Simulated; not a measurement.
GeSiNH7F2: geometry relaxation

System: GeSiNH7F2.
Method: RKS B3LYP/def2-SVP.

The input holds or restrains some coordinates. It belongs to a series of runs on one base structure; here: pulled along the bonds that form and break, towards end B. Figures and captions count atoms from 1; the log counts them from 0 in places.

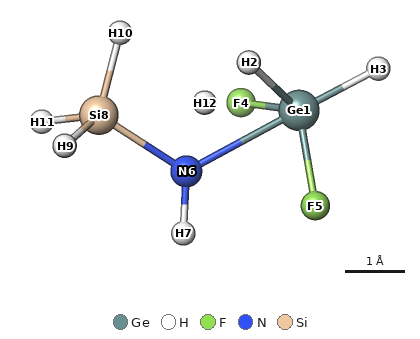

Figure 1. The input geometry (ball-and-stick view, seen at a tilt; atoms are numbered from 1 in the order of the input). Sticks mark near contacts.

### The input
```yaml
crystal:
  periodic: [false, false, false]
  atoms:
    - { symbol: Ge, position_ang: [0.0, 0.0, 0.0] }
    - { symbol: H, position_ang: [0.0, 0.0, 1.9] }
    - { symbol: H, position_ang: [1.4616, 0.0, -0.5162] }
    - { symbol: F, position_ang: [-0.7913, 1.3709, -0.5594] }
    - { symbol: F, position_ang: [-0.7913, -1.3709, -0.5594] }
    - { symbol: "N", position_ang: [-2.0973, 0.0, 0.6969] }
    - { symbol: H, position_ang: [-2.8173, -0.6071, 0.2106] }
    - { symbol: Si, position_ang: [-2.5881, 1.0424, 2.1057] }
    - { symbol: H, position_ang: [-3.2559, 0.2206, 3.1107] }
    - { symbol: H, position_ang: [-1.4018, 1.6591, 2.6923] }
    - { symbol: H, position_ang: [-3.5007, 2.0851, 1.6459] }
    - { symbol: H, position_ang: [-1.0245, 0.0, 1.831] }
basis:
  gaussian: { orbitals: def2-SVP }
hamiltonian:
  xc: b3lyp
relax:
  f_tol: 0.15
  max_steps: 25
  restrain:
    - { distance: [0, 5], at: 1.91, k: 30.0 }
    - { distance: [11, 1], at: 0.66, k: 30.0 }
    - { distance: [0, 1], at: 2.75, k: 30.0 }
    - { distance: [11, 5], at: 2.26, k: 30.0 }
```

Hardware: 4 threads of Arm Neoverse V2, 24 GiB of memory available, shared host.

Launched with:
```bash
dft run input.yaml --threads 4 --pin off --max-ram 5120MiB --backend cpu --events-out ev --progress --plain --runs-dir out
```

### Output
```
The last accepted step is kept in [file] (removed where the run ends without a failure and the disk answers)
Engine: dft, aarch64-unknown-linux-gnu
Functional definition: B3LYP
  parameter a0 = 0.2
  parameter ax = 0.72
  parameter ac = 0.81
  exchange = (1 - a0 - ax)*slater_x + ax*b88_x + a0*exact_x
  correlation = (1 - ac)*vwn_rpa_c + ac*lyp_c
1336 factors; integrals over basis functions are off by at most 5.1e-4 eV
mean field evaluation 1: about -71406.1798 eV, gradient 7.6e1 eV
mean field evaluation 2: about -71330.5343 eV, gradient 1.7e2 eV
mean field evaluation 4: about -71416.2440 eV, gradient 2.4e1 eV
mean field evaluation 8: about -71417.4116 eV, gradient 1.7e-1 eV
mean field evaluation 16: about -71417.4252 eV, gradient 7.4e-5 eV
mean field -71417.42516988 eV, -2624.5419665236 hartree, gradient 1.5e-5 eV, S^2 0.000000; 0 other end points of the search recorded, 0 dependent functions left out
the calculation of the forces begins
reference -71417.42545318 eV, -2624.5419769348 hartree; 39, 39 occupied and 88, 88 virtual orbitals, 1336 factors
relax step   1: F+E_penalty+E_count = -71417.42516988 eV  Δ(F+E_penalty+E_count) = +0.000e0 eV  max|allowed force component| = 3.754e0 eV/Å  E_restraint = 21.53293262 eV  max|allowed force component, restraints' pulls added| = 2.551e1 eV/Å  Δτ_max = 0.0000 Å  (29 SCF iters, accepted)
  distance Ge 0 - N 5 = 2.2101 Å
  distance H 11 - H 1 = 1.0268 Å
  distance Ge 0 - H 1 = 1.9000 Å
  distance H 11 - N 5 = 1.5611 Å
these checks for a lower state are left out or cut short: starts, cluster_reference, orbital_swaps, neighbouring_geometries, increment
1336 factors; integrals over basis functions are off by at most 3.6e-4 eV
mean field -71417.52516760 eV, -2624.5456413720 hartree, gradient 2.7e-5 eV, S^2 0.000000; 0 other end points of the search recorded, 0 dependent functions left out
[... from here on the field's lines of each further geometry are left out, up to the last ...]
relax step   2: F+E_penalty+E_count = -71417.52516760 eV  Δ(F+E_penalty+E_count) = -1.000e-1 eV  max|allowed force component| = 3.867e0 eV/Å  E_restraint = 8.95089550 eV  max|allowed force component, restraints' pulls added| = 1.557e1 eV/Å  Δτ_max = 0.1949 Å  (38 SCF iters, accepted)
relax step   3: F+E_penalty+E_count = -71418.32079891 eV  Δ(F+E_penalty+E_count) = -7.956e-1 eV  max|allowed force component| = 3.709e0 eV/Å  E_restraint = 2.21755657 eV  max|allowed force component, restraints' pulls added| = 8.946e0 eV/Å  Δτ_max = 0.1947 Å  (36 SCF iters, accepted)
relax step   4: F+E_penalty+E_count = -71420.04249899 eV  Δ(F+E_penalty+E_count) = -1.722e0 eV  max|allowed force component| = 2.987e0 eV/Å  E_restraint = 0.07075488 eV  max|allowed force component, restraints' pulls added| = 2.221e0 eV/Å  Δτ_max = 0.1947 Å  (34 SCF iters, accepted)
relax step   5: F+E_penalty+E_count = -71421.10057911 eV  Δ(F+E_penalty+E_count) = -1.058e0 eV  max|allowed force component| = 2.133e0 eV/Å  E_restraint = 0.05580181 eV  max|allowed force component, restraints' pulls added| = 1.190e0 eV/Å  Δτ_max = 0.1945 Å  (30 SCF iters, accepted)
relax step   6: F+E_penalty+E_count = -71421.55836974 eV  Δ(F+E_penalty+E_count) = -4.578e-1 eV  max|allowed force component| = 1.611e0 eV/Å  E_restraint = 0.07969458 eV  max|allowed force component, restraints' pulls added| = 1.017e0 eV/Å  Δτ_max = 0.2000 Å  (30 SCF iters, accepted)
relax step   7: F+E_penalty+E_count = -71421.93931117 eV  Δ(F+E_penalty+E_count) = -3.809e-1 eV  max|allowed force component| = 1.126e0 eV/Å  E_restraint = 0.13341198 eV  max|allowed force component, restraints' pulls added| = 1.693e0 eV/Å  Δτ_max = 0.1929 Å  (28 SCF iters, accepted)
relax step   8: F+E_penalty+E_count = -71422.17231783 eV  Δ(F+E_penalty+E_count) = -2.330e-1 eV  max|allowed force component| = 1.266e0 eV/Å  E_restraint = 0.10435113 eV  max|allowed force component, restraints' pulls added| = 7.350e-1 eV/Å  Δτ_max = 0.1999 Å  (29 SCF iters, accepted)
relax step   9: F+E_penalty+E_count = -71422.20179434 eV  Δ(F+E_penalty+E_count) = -2.948e-2 eV  max|allowed force component| = 1.636e0 eV/Å  E_restraint = 0.08143888 eV  max|allowed force component, restraints' pulls added| = 2.761e-1 eV/Å  Δτ_max = 0.1999 Å  (28 SCF iters, accepted)
relax step  10: F+E_penalty+E_count = -71422.22384658 eV  Δ(F+E_penalty+E_count) = -2.205e-2 eV  max|allowed force component| = 1.626e0 eV/Å  E_restraint = 0.08345664 eV  max|allowed force component, restraints' pulls added| = 3.695e-1 eV/Å  Δτ_max = 0.2000 Å  (28 SCF iters, accepted)
the calculation of the forces begins
reference -71422.23338189 eV, -2624.7186650561 hartree; 39, 39 occupied and 88, 88 virtual orbitals, 1336 factors
relax step  11: F+E_penalty+E_count = -71422.23310822 eV  Δ(F+E_penalty+E_count) = -9.262e-3 eV  max|allowed force component| = 1.843e0 eV/Å  E_restraint = 0.07522343 eV  max|allowed force component, restraints' pulls added| = 1.300e-1 eV/Å  Δτ_max = 0.1538 Å  (28 SCF iters, accepted)
  distance Ge 0 - N 5 = 1.8722 Å
  distance H 11 - H 1 = 0.7171 Å
  distance Ge 0 - H 1 = 2.7656 Å
  distance H 11 - N 5 = 2.2693 Å
1336 factors; integrals over basis functions are off by at most 3.7e-4 eV
mean field evaluation 96: about -71422.0984 eV, gradient 6.4e0 eV
```

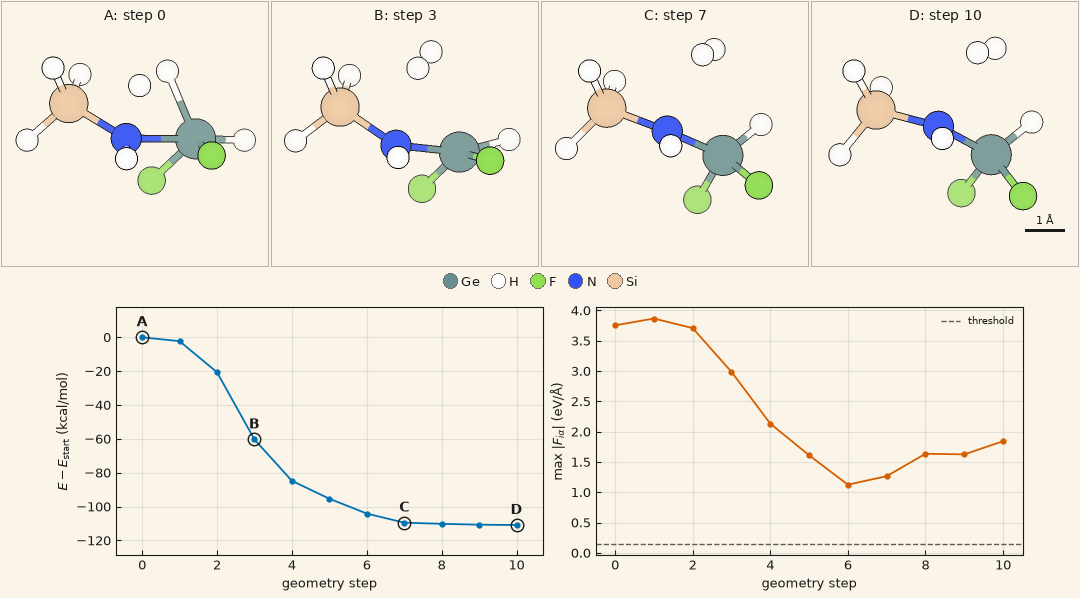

Figure 2. Frames of the restrained relaxation (ball-and-stick view, seen at a tilt) above the curves, on which the letters mark them (the first geometry is step 0 here and step 1 in the log).

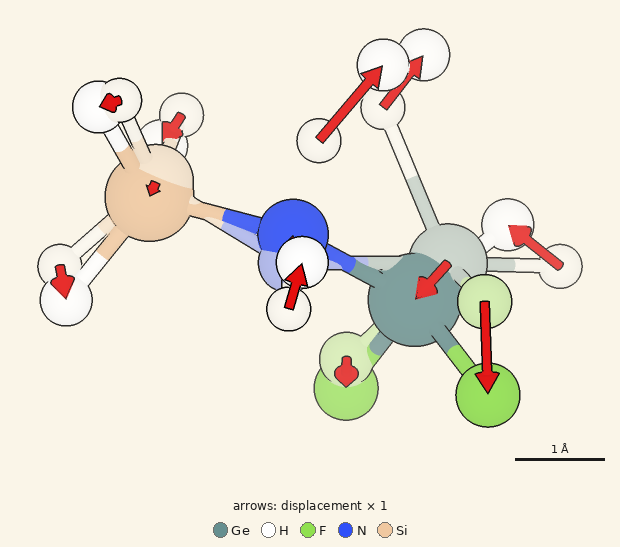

Figure 3. Start (faint) and end (solid) with the displacements as red arrows, at true length (ball-and-stick view, seen at a tilt). The two geometries are laid on each other by the best rigid fit. H12 moves most after the best rigid fit: 1.12 Å. By element the largest moves are H 1.12 Å, F 1.08 Å, Ge 0.61 Å, N 0.32 Å, Si 0.18 Å. Among the contacts that change: Ge1–H2 1.900 → 2.766 Å, Ge1–N6 2.210 → 1.872 Å, H2–H12 1.027 → 0.717 Å, N6–Si8 1.820 → 1.756 Å. New bonds form: H2–H12 (1.03 → 0.72 Å). Among the angles that change: H3–Ge1–N6 178.9° → 123.1°, F4–Ge1–N6 70.0° → 106.4°, F5–Ge1–N6 70.0° → 103.8°. The energy falls by 110.9 kcal/mol in 10 geometry steps. The largest force component goes from 3.8 to 1.8 eV/Å. (Atoms are counted from 1 in the order of the input.)

```
mean field -71422.23310822 eV, -2624.7186549987 hartree, gradient 1.7e-5 eV, S^2 0.000000; 1 other end points of the search recorded, 0 dependent functions left out
the calculation of the forces begins
reference -71422.23338189 eV, -2624.7186650561 hartree; 39, 39 occupied and 88, 88 virtual orbitals, 1336 factors
Total energy: -71422.23338189 eV, -2624.7186650561 hartree
Atom 0 at    -0.530717     0.088410    -0.221569 Å, force    -1.112114    -0.074979     0.344255 eV/Å
Atom 1 at     0.477073    -0.386347     2.309720 Å, force     1.842617     0.273576     0.237937 eV/Å
Atom 2 at     0.923761    -0.116147     0.176855 Å, force    -0.045657     0.019095    -0.019077 eV/Å
Atom 3 at    -0.671609     1.686863    -0.887312 Å, force     0.056098     0.064674    -0.018735 eV/Å
Atom 4 at    -0.901550    -1.028108    -1.500838 Å, force     0.016366    -0.007129    -0.003293 eV/Å
Atom 5 at    -1.955890    -0.114627     0.975409 Å, force     0.780182     0.124995    -0.837320 eV/Å
Atom 6 at    -2.556298    -0.876046     0.659845 Å, force    -0.035898    -0.011965     0.007578 eV/Å
Atom 7 at    -2.694145     1.149612     1.945208 Å, force    -0.033933     0.049522    -0.058705 eV/Å
Atom 8 at    -3.384509     0.521710     3.110344 Å, force     0.021852    -0.002646    -0.013104 eV/Å
Atom 9 at    -1.594943     2.040923     2.412525 Å, force    -0.018461    -0.024748    -0.000693 eV/Å
Atom 10 at    -3.696644     1.969267     1.201336 Å, force     0.004888    -0.001923     0.016684 eV/Å
Atom 11 at    -0.221130    -0.535410     2.376577 Å, force    -1.475941    -0.408472     0.344472 eV/Å
Dipole moment:     0.029307    -0.201192     0.380885 e Å
```

### Trajectory as extended XYZ (Å, eV, eV/Å), 11 frames, from step=1 to step=11
```
12
Properties=species:S:1:pos:R:3:forces:R:3 step=1 energy=-71417.42517
Ge    0.0000    0.0000    0.0000   -0.8669   0.2710   2.1599
H     0.0000    0.0000    1.9000    0.1932   0.0727  -0.9602
H     1.4616    0.0000   -0.5162   -0.0863  -0.0935   0.2219
F    -0.7913    1.3709   -0.5594    0.9869   3.1494  -2.0281
F    -0.7913   -1.3709   -0.5594    0.7765  -2.9255  -1.7658
N    -2.0973    0.0000    0.6969   -0.5477   0.9686   3.7545
H    -2.8173   -0.6071    0.2106    1.0475   0.3525   1.3061
Si   -2.5881    1.0424    2.1057   -1.4234  -0.5643  -2.2275
H    -3.2559    0.2206    3.1107   -0.3117  -0.1865   0.6484
H    -1.4018    1.6591    2.6923    0.5618   0.1692   0.1893
H    -3.5007    2.0851    1.6459   -0.4477   0.6612   0.0818
H    -1.0245    0.0000    1.8310    0.1180  -1.8747  -1.3804
12
Properties=species:S:1:pos:R:3:forces:R:3 step=2 energy=-71417.52517
Ge   -0.0706    0.0030   -0.1199   -1.9877   0.0494   2.2270
H    -0.0487    0.0008    2.0887    0.3292  -0.0280  -0.1522
H     1.4548   -0.0012   -0.5144   -0.5529  -0.0644   0.5376
F    -0.7931    1.4220   -0.5982    1.0323   3.6967  -2.3607
F    -0.7961   -1.4175   -0.5938    0.7151  -3.4586  -2.2211
N    -2.1091    0.0253    0.6196   -0.1344   0.8434   3.8674
H    -2.8158   -0.6132    0.2164    0.6032   0.1959   0.3110
Si   -2.5956    1.0314    2.0772   -0.4970  -0.8203  -2.3237
H    -3.2581    0.2198    3.1147   -0.2155  -0.1624   0.3746
H    -1.4004    1.6579    2.6908    0.0675   0.1304   0.0337
H    -3.5062    2.0929    1.6468   -0.4267   0.5648   0.0791
H    -0.8677   -0.0213    1.9302    1.0668  -0.9468  -0.3727
12
Properties=species:S:1:pos:R:3:forces:R:3 step=3 energy=-71418.32080
Ge   -0.1905    0.0038   -0.2191   -1.7784  -0.1262   2.1919
H    -0.0473   -0.0065    2.2516    3.0849  -0.0375   1.0622
H     1.4268   -0.0019   -0.4950   -1.4572   0.0101   0.7070
F    -0.7792    1.4943   -0.6496    1.0491   3.7091  -2.2528
F    -0.7894   -1.4857   -0.6445    0.4953  -3.5238  -2.3323
N    -2.1156    0.0448    0.5542    0.5261   1.5169   3.2852
H    -2.8103   -0.6119    0.2079    0.3624  -0.4457  -0.0022
Si   -2.5982    1.0174    2.0401   -0.0683  -0.7020  -1.8372
H    -3.2596    0.2183    3.1152   -0.0445  -0.1139   0.0258
H    -1.4063    1.6602    2.6886   -0.2637   0.0351  -0.2058
H    -3.5131    2.1004    1.6476   -0.3505   0.3395  -0.0060
H    -0.7241   -0.0330    2.0611   -1.5549  -0.6616  -0.6359
12
Properties=species:S:1:pos:R:3:forces:R:3 step=4 energy=-71420.04250
Ge   -0.3542    0.0010   -0.2518   -1.0016   0.2750   1.0420
H     0.0338   -0.0228    2.4279    2.9868  -0.0073   1.2536
H     1.3093   -0.0007   -0.4433   -1.7636  -0.0533   0.7569
F    -0.7048    1.5991   -0.7575    0.8621   1.4418  -1.3106
F    -0.7587   -1.5777   -0.7665    0.2772  -1.3512  -1.3787
N    -2.1175    0.0927    0.5371    0.3925   0.2695   1.7626
H    -2.7754   -0.6352    0.2230    0.6762  -0.0096   0.2181
Si   -2.6137    1.0169    2.0065    0.0890   0.0429  -0.7647
H    -3.2584    0.2129    3.1047    0.0430  -0.1333  -0.3047
H    -1.4267    1.6646    2.6715   -0.3233  -0.0285  -0.3347
H    -3.5332    2.1135    1.6425   -0.3007   0.1370  -0.0710
H    -0.6070   -0.0642    2.1640   -1.9375  -0.5830  -0.8689
12
Properties=species:S:1:pos:R:3:forces:R:3 step=5 energy=-71421.10058
Ge   -0.4528    0.0207   -0.2428   -0.5097   0.2973   0.0075
H     0.1332   -0.0510    2.4657    2.1332   0.1825   0.9468
H     1.1533   -0.0112   -0.3276   -1.0887  -0.0419   0.7914
F    -0.5992    1.6539   -0.8789    0.1671  -0.1657  -0.5066
F    -0.7167   -1.5863   -0.8966   -0.1154   0.1896  -0.6068
N    -2.1266    0.0901    0.6152    1.2851   0.5774   0.6577
H    -2.7262   -0.6563    0.3005   -0.1129  -0.5595  -0.0717
Si   -2.6516    1.0634    2.0019    0.1463  -0.1217  -0.1439
H    -3.2652    0.2008    3.0696   -0.0512   0.0268  -0.2337
H    -1.4537    1.6893    2.6384   -0.1582   0.0928  -0.2009
H    -3.5903    2.1395    1.6257   -0.2406   0.1035  -0.0859
H    -0.5108   -0.1527    2.1871   -1.4550  -0.5811  -0.5538
12
Properties=species:S:1:pos:R:3:forces:R:3 step=6 energy=-71421.55837
Ge   -0.4853    0.0529   -0.2961   -0.4463   0.1571   0.8019
H     0.1612   -0.0801    2.3936    1.6110   0.2944   0.5624
H     1.0964   -0.0034   -0.1361   -1.0169   0.0015   0.3847
F    -0.6092    1.6749   -0.9446    0.0707  -0.2205  -0.5545
F    -0.7442   -1.5127   -1.0357   -0.0999   0.2931  -0.6174
N    -2.0969    0.0661    0.6657    1.1593   0.3808   0.0708
H    -2.6478   -0.7422    0.4096   -0.1350  -0.3376  -0.0109
Si   -2.6458    1.0931    1.9973    0.1930  -0.0606  -0.1493
H    -3.2651    0.2483    3.0717   -0.0343   0.0239  -0.1727
H    -1.4428    1.7481    2.6026   -0.2099   0.0761  -0.1678
H    -3.6115    2.1411    1.5776   -0.0911   0.0152  -0.0447
H    -0.5156   -0.2861    2.2525   -1.0004  -0.6233  -0.1025
12
Properties=species:S:1:pos:R:3:forces:R:3 step=7 energy=-71421.93931
Ge   -0.5118    0.0735   -0.3019   -0.5414  -0.1209   0.7310
H     0.2239   -0.0955    2.3547    0.6893   0.0856   0.3990
H     1.0186   -0.0089    0.0404   -0.7919   0.0206   0.1149
F    -0.5968    1.6535   -1.0480   -0.0381  -0.3475  -0.3481
F    -0.7724   -1.4186   -1.1940   -0.0375   0.6043  -0.2521
N    -2.0638    0.0374    0.7483    1.1256   0.2448  -0.5376
H    -2.6067   -0.7801    0.4908   -0.1580  -0.1303   0.0132
Si   -2.6504    1.1245    2.0054   -0.1975  -0.4817  -0.4759
H    -3.2818    0.2848    3.0523   -0.1431  -0.0552   0.1296
H    -1.4878    1.7985    2.5698    0.4152   0.3878   0.1877
H    -3.6276    2.1368    1.5442   -0.1341   0.1008  -0.1097
H    -0.4499   -0.4059    2.2962   -0.1886  -0.3082   0.1482
12
Properties=species:S:1:pos:R:3:forces:R:3 step=8 energy=-71422.17232
Ge   -0.5134    0.0800   -0.2594   -1.2266  -0.1281   0.3106
H     0.3105   -0.1707    2.3704    1.2662   0.4082   0.3871
H     0.9554    0.0010    0.1109    0.0256  -0.0237   0.2261
F    -0.6575    1.6041   -1.0869   -0.0128  -0.0526  -0.1842
F    -0.8177   -1.2701   -1.3200    0.0205   0.2155  -0.1461
N    -1.9994   -0.0462    0.8652    0.7634   0.1121  -0.8028
H    -2.6215   -0.7668    0.4849    0.0815   0.1793   0.1432
Si   -2.6526    1.1325    1.9978   -0.1458  -0.4068  -0.2061
H    -3.3285    0.3387    3.0623   -0.0934   0.1081   0.0843
H    -1.5168    1.8859    2.5599    0.2010   0.1483   0.0750
H    -3.6211    2.1021    1.4142   -0.0425  -0.0073  -0.0462
H    -0.3441   -0.4904    2.3589   -0.8371  -0.5530   0.1591
12
Properties=species:S:1:pos:R:3:forces:R:3 step=9 energy=-71422.20179
Ge   -0.5387    0.1043   -0.2676   -1.1247  -0.0928   0.3153
H     0.4204   -0.2347    2.3044    1.6358   0.4774   0.3202
H     0.8723   -0.0573    0.2558    0.1388   0.0123  -0.1227
F    -0.6054    1.6456   -1.0855   -0.0864  -0.2479   0.1329
F    -0.8874   -1.1308   -1.4451    0.0874   0.1522   0.0122
N    -1.9619   -0.0916    0.9306    0.4681   0.1251  -0.8160
H    -2.5864   -0.8287    0.6023    0.0323  -0.0208  -0.1051
Si   -2.6835    1.1053    1.9895    0.1264   0.2761  -0.1183
H    -3.4183    0.4490    3.1081    0.0309  -0.0971  -0.0359
H    -1.5456    1.9080    2.5128   -0.0180   0.0620   0.0775
H    -3.6265    2.0333    1.2966   -0.0379  -0.0334   0.0136
H    -0.2456   -0.5024    2.3563   -1.2527  -0.6131   0.3263
12
Properties=species:S:1:pos:R:3:forces:R:3 step=10 energy=-71422.22385
Ge   -0.5383    0.0719   -0.2301   -0.8530   0.1817   0.3641
H     0.4669   -0.4291    2.2960    1.6257   0.0886   0.1821
H     0.9122   -0.0306    0.2133   -0.0239  -0.0241   0.0010
F    -0.7121    1.6252   -0.9938    0.0151   0.0516  -0.0343
F    -0.8063   -1.1025   -1.4803   -0.1092  -0.0428   0.0667
N    -1.9608   -0.1095    0.9725    0.6784   0.0377  -1.0742
H    -2.6191   -0.7746    0.5628   -0.0441  -0.0535   0.1057
Si   -2.6777    1.1474    1.9699   -0.0940   0.0123   0.0281
H    -3.3607    0.4902    3.1230    0.0089   0.0161  -0.0009
H    -1.5778    2.0205    2.4608    0.0313  -0.0098  -0.0199
H    -3.6891    1.9856    1.2601    0.0276  -0.0025  -0.0197
H    -0.2437   -0.4944    2.4038   -1.2628  -0.2554   0.4013
12
Properties=species:S:1:pos:R:3:forces:R:3 step=11 energy=-71422.23311
Ge   -0.5307    0.0884   -0.2216   -1.1121  -0.0750   0.3443
H     0.4771   -0.3863    2.3097    1.8426   0.2736   0.2379
H     0.9238   -0.1161    0.1769   -0.0457   0.0191  -0.0191
F    -0.6716    1.6869   -0.8873    0.0561   0.0647  -0.0187
F    -0.9015   -1.0281   -1.5008    0.0164  -0.0071  -0.0033
N    -1.9559   -0.1146    0.9754    0.7802   0.1250  -0.8373
H    -2.5563   -0.8760    0.6598   -0.0359  -0.0120   0.0076
Si   -2.6941    1.1496    1.9452   -0.0339   0.0495  -0.0587
H    -3.3845    0.5217    3.1103    0.0219  -0.0026  -0.0131
H    -1.5949    2.0409    2.4125   -0.0185  -0.0247  -0.0007
H    -3.6966    1.9693    1.2013    0.0049  -0.0019   0.0167
H    -0.2211   -0.5354    2.3766   -1.4759  -0.4085   0.3445
```

### Results in brief

```tsv
quantity	value
outcome	converged under the restraints of the input
total energy	−71422.2334 eV
mean-field energy	−71422.2334 eV
largest force (length of the vector) at the end, held atoms and coordinates included	1.878 eV/Å
wall time	30 s (CPU time 1.8 min)
peak memory	0.34 GiB
```
